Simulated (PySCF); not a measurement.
# C₁₀H₉ClO₂: NMR shifts at several levels of theory, part 2 of 2

PySCF 2.14.0. Atoms count from 0. Earlier steps stand in the parts before.

### 5 Nuclear shieldings: wB97X-D/pcSseg-1

What the job is given:

```
{"job": {"kind": "nmr", "xc": "wB97X-D", "basis": "pcSseg-1", "pop": false}, "charge": 0, "multiplicity": 1}
C      3.651363     0.513561     0.214101
C      3.320853    -0.330651     1.188970
C      1.937155    -0.794785     1.498690
O      1.021715    -0.211012     0.608036
C     -0.285631    -0.457096     0.734351
C     -0.820285    -1.286023     1.730068
C     -2.197130    -1.453345     1.848729
C     -3.073428    -0.789802     0.993368
C     -2.551525     0.034999     0.005315
C     -1.169455     0.189900    -0.160770
C     -0.765383     1.074651    -1.279012
O     -1.387916     2.012136    -1.660540
Cl     0.683559     0.557454    -2.183250
H      4.692681     0.804815     0.057927
H      2.894430     0.927462    -0.456231
H      4.091066    -0.746463     1.848956
H      1.678745    -0.526958     2.542431
H      1.886772    -1.899530     1.432328
H     -0.159065    -1.799166     2.427267
H     -2.585651    -2.108437     2.632313
H     -4.152942    -0.913073     1.095105
H     -3.209498     0.574570    -0.678793
```

Level: GIAO wB97X-D/pcSseg-1 NMR shielding, non-relativistic, gas phase.

What it wrote:

```text
coarse grid: 20240 points
cycle   1  E = -996.4851372232  dE =  2.841e+00  |g| = 1.049e+00  |ddm| = 4.631e+00
cycle   2  E = -996.2520821140  dE =  2.331e-01  |g| = 1.616e+00  |ddm| = 2.235e+00
cycle   3  E = -996.7113429439  dE = -4.593e-01  |g| = 1.637e-01  |ddm| = 1.441e+00
cycle   4  E = -996.7159471650  dE = -4.604e-03  |g| = 8.262e-02  |ddm| = 2.225e-01
cycle   5  E = -996.7171448586  dE = -1.198e-03  |g| = 2.003e-02  |ddm| = 8.045e-02
cycle   6  E = -996.7172289687  dE = -8.411e-05  |g| = 6.843e-03  |ddm| = 2.412e-02
cycle   7  E = -996.7172421505  dE = -1.318e-05  |g| = 1.759e-03  |ddm| = 1.108e-02
cycle   8  E = -996.7172436491  dE = -1.499e-06  |g| = 8.580e-04  |ddm| = 4.459e-03
final grid: 194592 points
cycle   9  E = -996.8249278186  dE = -2.574e-04  |g| = 5.556e-03  |ddm| = 5.966e-02
cycle  10  E = -996.8249319119  dE = -4.093e-06  |g| = 4.814e-03  |ddm| = 1.411e-02
cycle  11  E = -996.8249364221  dE = -4.510e-06  |g| = 1.338e-03  |ddm| = 5.064e-03
cycle  12  E = -996.8249366931  dE = -2.710e-07  |g| = 6.844e-04  |ddm| = 2.063e-03
cycle  13  E = -996.8249367889  dE = -9.578e-08  |g| = 1.517e-04  |ddm| = 6.782e-04
cycle  14  E = -996.8249367951  dE = -6.290e-09  |g| = 6.465e-05  |ddm| = 2.440e-04
cycle  15  E = -996.8249367968  dE = -1.644e-09  |g| = 1.538e-05  |ddm| = 1.144e-04
cycle  16  E = -996.8249367970  dE = -1.698e-10  |g| = 7.643e-06  |ddm| = 4.503e-05
converged SCF energy = -996.8249367970

GIAO shielding tensors (ppm)
atom      isotropic    diamagn.    paramagn.     s11        s22        s33       span
  0 C       58.059     254.965    -196.905    -60.472     62.622    172.028    232.499
  1 C       46.609     257.221    -210.612    -74.603     65.967    148.463    223.065
  2 C      116.858     246.278    -129.420    100.983    101.195    148.395     47.412
  3 O      213.545     407.203    -193.659    112.497    226.403    301.734    189.236
  4 C       20.358     249.463    -229.105    -55.493     -0.505    117.074    172.567
  5 C       69.634     259.289    -189.655    -21.164     54.057    176.010    197.174
  6 C       41.649     254.467    -212.817    -73.858     25.984    172.822    246.681
  7 C       59.649     255.868    -196.219    -46.605     49.030    176.523    223.128
  8 C       42.981     247.157    -204.176    -63.534     24.329    168.147    231.680
  9 C       55.348     263.816    -208.468    -10.818     32.038    144.824    155.642
 10 C        7.655     247.795    -240.140    -99.940     49.826     73.080    173.019
 11 O     -257.419     398.032    -655.451   -666.138   -353.751    247.631    913.769
 12 Cl     458.782    1149.173    -690.391     62.101    364.674    949.572    887.471
 13 H       25.577      25.665      -0.088     23.700     24.461     28.571      4.871
 14 H       24.588      33.444      -8.856     20.674     25.209     27.882      7.208
 15 H       25.360      26.194      -0.834     23.182     25.497     27.402      4.220
 16 H       27.082      31.013      -3.931     22.233     26.971     32.042      9.810
 17 H       27.028      31.205      -4.177     22.575     26.494     32.014      9.438
 18 H       24.652      32.791      -8.139     19.802     24.261     29.893     10.090
 19 H       23.745      28.371      -4.626     20.440     24.025     26.770      6.330
 20 H       24.284      28.088      -3.804     20.799     25.499     26.554      5.755
 21 H       23.532      30.800      -7.268     19.678     23.022     27.895      8.217
```

Wall time 60 s (8 threads of Arm Neoverse V2, shared host).

Key values: δ C10 176.9, C4 164.2, C6 142.9, C8 141.6, H21 7.85, H19 7.64 ppm.

### 6 Nuclear shieldings: KT2/pcSseg-1

Settings changed since step 5:

```diff
@@ -1,2 +1,2 @@
-{"job": {"kind": "nmr", "xc": "wB97X-D", "basis": "pcSseg-1", "pop": false}, "charge": 0, "multiplicity": 1}
+{"job": {"kind": "nmr", "xc": "KT2", "basis": "pcSseg-1", "pop": false}, "charge": 0, "multiplicity": 1}
 C      3.651363     0.513561     0.214101
```

Level: GIAO KT2/pcSseg-1 NMR shielding, non-relativistic, gas phase.

What it wrote:

```text
coarse grid: 20240 points
cycle   1  E = -1009.2095095542  dE =  2.049e+00  |g| = 1.127e+00  |ddm| = 4.774e+00
cycle   2  E = -1007.6002792319  dE =  1.609e+00  |g| = 2.897e+00  |ddm| = 4.366e+00
cycle   3  E = -1009.3733249032  dE = -1.773e+00  |g| = 6.111e-01  |ddm| = 3.810e+00
cycle   4  E = -1009.4556577026  dE = -8.233e-02  |g| = 2.328e-01  |ddm| = 9.506e-01
cycle   5  E = -1009.4636661034  dE = -8.008e-03  |g| = 1.241e-01  |ddm| = 3.461e-01
cycle   6  E = -1009.4672036478  dE = -3.538e-03  |g| = 3.343e-02  |ddm| = 1.668e-01
cycle   7  E = -1009.4674623965  dE = -2.587e-04  |g| = 1.366e-02  |ddm| = 4.602e-02
cycle   8  E = -1009.4675063439  dE = -4.395e-05  |g| = 5.147e-03  |ddm| = 1.854e-02
cycle   9  E = -1009.4675134859  dE = -7.142e-06  |g| = 1.190e-03  |ddm| = 6.719e-03
final grid: 194592 points
cycle  10  E = -1009.5547237085  dE = -4.087e-04  |g| = 2.431e-02  |ddm| = 1.421e-01
cycle  11  E = -1009.5544888836  dE =  2.348e-04  |g| = 3.623e-02  |ddm| = 7.025e-02
cycle  12  E = -1009.5548149986  dE = -3.261e-04  |g| = 1.003e-02  |ddm| = 5.893e-02
cycle  13  E = -1009.5548403417  dE = -2.534e-05  |g| = 3.602e-03  |ddm| = 1.424e-02
cycle  14  E = -1009.5548432009  dE = -2.859e-06  |g| = 1.129e-03  |ddm| = 4.636e-03
cycle  15  E = -1009.5548434609  dE = -2.600e-07  |g| = 3.249e-04  |ddm| = 1.224e-03
cycle  16  E = -1009.5548434857  dE = -2.479e-08  |g| = 1.125e-04  |ddm| = 4.577e-04
cycle  17  E = -1009.5548434891  dE = -3.368e-09  |g| = 3.516e-05  |ddm| = 1.603e-04
cycle  18  E = -1009.5548434893  dE = -2.369e-10  |g| = 1.628e-05  |ddm| = 4.825e-05
converged SCF energy = -1009.5548434893

GIAO shielding tensors (ppm)
atom      isotropic    diamagn.    paramagn.     s11        s22        s33       span
  0 C       68.368     256.448    -188.080    -34.241     69.068    170.277    204.518
  1 C       55.073     257.451    -202.379    -50.184     70.955    144.447    194.631
  2 C      114.599     248.980    -134.381     98.063    100.385    145.348     47.285
  3 O      194.919     407.450    -212.531     92.559    204.386    287.813    195.253
  4 C       30.847     250.582    -219.735    -28.420      8.350    112.609    141.029
  5 C       77.890     259.381    -181.491     -4.447     64.952    173.165    177.612
  6 C       53.912     253.832    -199.920    -47.867     42.083    167.520    215.387
  7 C       68.396     255.424    -187.028    -26.687     60.504    171.373    198.060
  8 C       55.691     245.755    -190.064    -36.850     41.193    162.729    199.579
  9 C       63.058     264.219    -201.161      7.157     41.120    140.897    133.740
 10 C       18.480     249.241    -230.761    -72.047     47.882     79.606    151.653
 11 O     -210.977     398.353    -609.330   -548.709   -301.956    217.733    766.442
 12 Cl     459.022    1151.093    -692.070     98.283    374.579    904.205    805.922
 13 H       25.653      25.346       0.307     23.915     24.548     28.495      4.581
 14 H       24.716      34.292      -9.575     20.825     25.755     27.569      6.745
 15 H       25.290      25.917      -0.627     23.083     25.692     27.095      4.012
 16 H       26.671      30.750      -4.079     22.012     26.627     31.375      9.364
 17 H       26.650      31.032      -4.382     22.403     26.159     31.387      8.984
 18 H       24.707      32.610      -7.903     20.073     24.560     29.487      9.414
 19 H       23.956      28.479      -4.522     20.630     24.658     26.580      5.950
 20 H       24.412      28.142      -3.730     21.077     25.773     26.386      5.309
 21 H       23.786      31.161      -7.375     19.985     23.729     27.645      7.660
```

It took 31 s on 8 threads of Arm Neoverse V2, shared host.

Key values: δ C10 164.7, C4 152.4, C6 129.3, C1 128.1, H21 7.39, H19 7.22 ppm.

### 7 NMR shieldings: HF/pcSseg-1

Settings changed since step 6:

```diff
@@ -1,2 +1,2 @@
-{"job": {"kind": "nmr", "xc": "KT2", "basis": "pcSseg-1", "pop": false}, "charge": 0, "multiplicity": 1}
+{"job": {"kind": "nmr", "xc": "HF", "basis": "pcSseg-1", "pop": false}, "charge": 0, "multiplicity": 1}
 C      3.651363     0.513561     0.214101
```

Method: GIAO HF/pcSseg-1 NMR shielding, non-relativistic, gas phase.

What it wrote:

```text
final grid: 194592 points
cycle   1  E = -992.6994839302  dE =  3.776e+00  |g| = 1.031e+00  |ddm| = 4.564e+00
cycle   2  E = -992.8762027385  dE = -1.767e-01  |g| = 7.589e-01  |ddm| = 1.523e+00
cycle   3  E = -992.9835370823  dE = -1.073e-01  |g| = 1.377e-01  |ddm| = 7.824e-01
cycle   4  E = -992.9892751181  dE = -5.738e-03  |g| = 5.135e-02  |ddm| = 2.130e-01
cycle   5  E = -992.9900695360  dE = -7.944e-04  |g| = 1.390e-02  |ddm| = 7.336e-02
cycle   6  E = -992.9901860996  dE = -1.166e-04  |g| = 7.267e-03  |ddm| = 2.755e-02
cycle   7  E = -992.9902278225  dE = -4.172e-05  |g| = 2.868e-03  |ddm| = 2.106e-02
cycle   8  E = -992.9902336815  dE = -5.859e-06  |g| = 8.631e-04  |ddm| = 8.211e-03
cycle   9  E = -992.9902342038  dE = -5.223e-07  |g| = 2.904e-04  |ddm| = 2.481e-03
cycle  10  E = -992.9902342458  dE = -4.200e-08  |g| = 1.089e-04  |ddm| = 6.256e-04
cycle  11  E = -992.9902342547  dE = -8.968e-09  |g| = 4.026e-05  |ddm| = 2.955e-04
cycle  12  E = -992.9902342560  dE = -1.209e-09  |g| = 1.514e-05  |ddm| = 1.151e-04
cycle  13  E = -992.9902342562  dE = -1.960e-10  |g| = 6.877e-06  |ddm| = 3.939e-05
converged SCF energy = -992.9902342562

GIAO shielding tensors (ppm)
atom      isotropic    diamagn.    paramagn.     s11        s22        s33       span
  0 C       64.098     253.655    -189.557    -66.482     80.832    177.944    244.426
  1 C       53.918     257.324    -203.406    -78.569     82.817    157.506    236.076
  2 C      130.092     241.596    -111.504    114.793    116.952    158.532     43.739
  3 O      248.364     408.062    -159.698    151.752    264.937    328.403    176.651
  4 C       24.730     246.674    -221.944    -68.927      9.440    133.678    202.605
  5 C       77.802     258.305    -180.503    -16.073     64.792    184.687    200.759
  6 C       43.045     255.624    -212.578    -82.083     29.072    182.147    264.229
  7 C       68.040     256.892    -188.853    -42.124     60.765    185.479    227.603
  8 C       44.304     248.010    -203.706    -72.739     26.451    179.199    251.938
  9 C       64.270     262.033    -197.762     -8.715     42.976    158.550    167.264
 10 C       14.833     244.798    -229.966   -110.631     68.929     86.201    196.832
 11 O     -263.834     397.631    -661.465   -690.478   -387.365    286.342    976.821
 12 Cl     559.843    1148.304    -588.461    206.863    454.193   1018.473    811.610
 13 H       25.881      25.981      -0.099     23.782     24.260     29.601      5.819
 14 H       24.822      32.689      -7.867     20.412     25.710     28.344      7.932
 15 H       25.756      26.859      -1.103     23.119     26.006     28.142      5.023
 16 H       27.629      31.233      -3.603     22.260     27.760     32.869     10.610
 17 H       27.566      31.315      -3.749     22.608     27.241     32.850     10.242
 18 H       24.972      33.044      -8.072     19.287     25.411     30.219     10.932
 19 H       23.793      28.619      -4.826     20.040     24.508     26.831      6.791
 20 H       24.575      28.420      -3.844     20.341     26.446     26.940      6.599
 21 H       23.421      30.464      -7.043     18.960     23.289     28.014      9.054
```

It took 29 s on 8 threads of Arm Neoverse V2, shared host.

In short: δ C10 176.0, C4 166.1, C6 147.8, C8 146.5, H21 8.27, H19 7.89 ppm.

### 8 Comparing the runs: NMR shifts

Shifts (ppm) of some atoms, chosen among heavy atoms and hydrogens apart, with basis size and wall time:

```tsv
run	C6	C8	H21	H19	O11	O3	Cl12	functions	time
PBE0/pcSseg-1	141.1	139.6	7.79	7.59	589.5	129.1	484	273	44 s
PBE/pcSseg-1	137.5	136.1	7.56	7.40	575.2	148.1	512	273	31 s
wB97X-D/pcSseg-1	142.9	141.6	7.85	7.64	590.6	119.6	481	273	60 s
KT2/pcSseg-1	129.3	127.5	7.39	7.22	541.6	135.7	484	273	31 s
HF/pcSseg-1	147.8	146.5	8.27	7.89	597.1	85.0	396	273	29 s
```

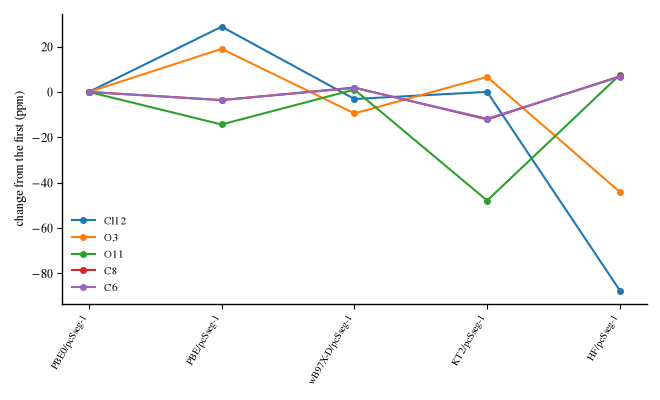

How five of the tabulated atoms move from run to run.

### 9 Outcome

The summary covers parts 1 to 2.

```
                                                              quantity                                                                    value
                                                           point group                                                                       C1
                                  rotational constants (main isotopes)                                                     0.88, 0.62, 0.39 GHz
                                13C shifts against TMS (PBE0/pcSseg-1)  175.5, 162.3, 141.1, 139.6, 137.4, 128.3, 125.4, 124.2, 114.3, 68.2 ppm
1H shifts against TMS (PBE0/pcSseg-1, means over atoms taken as alike)                       7.79, 7.59, 7.09, 6.76, 6.73, 6.05, 5.80, 4.40 ppm
                                17O shifts against H2O (PBE0/pcSseg-1)                                                         589.5, 129.1 ppm
                               35Cl shifts against HCl (PBE0/pcSseg-1)                                                                  484 ppm
                                            range of the shift of Cl12                                                           396 to 512 ppm
```

**Reading.** Single values in the summary come from the first sound run of each kind (PBE0/pcSseg-1), which need not be the best level. The optimisation took 8 steps and gained 0.075 eV; among the close pairs (by a distance rule), C9–C10 changed most, from 1.464 to 1.482 Å. No frequency check was run at this level, so the end point may be a saddle. NICS(1)zz of -25 ppm above the planar ring from C4 marks a diatropic (aromatic) ring current. Across the 5 runs the shift of Cl12 moves most, between 396 (HF/pcSseg-1) and 512 ppm (PBE/pcSseg-1).
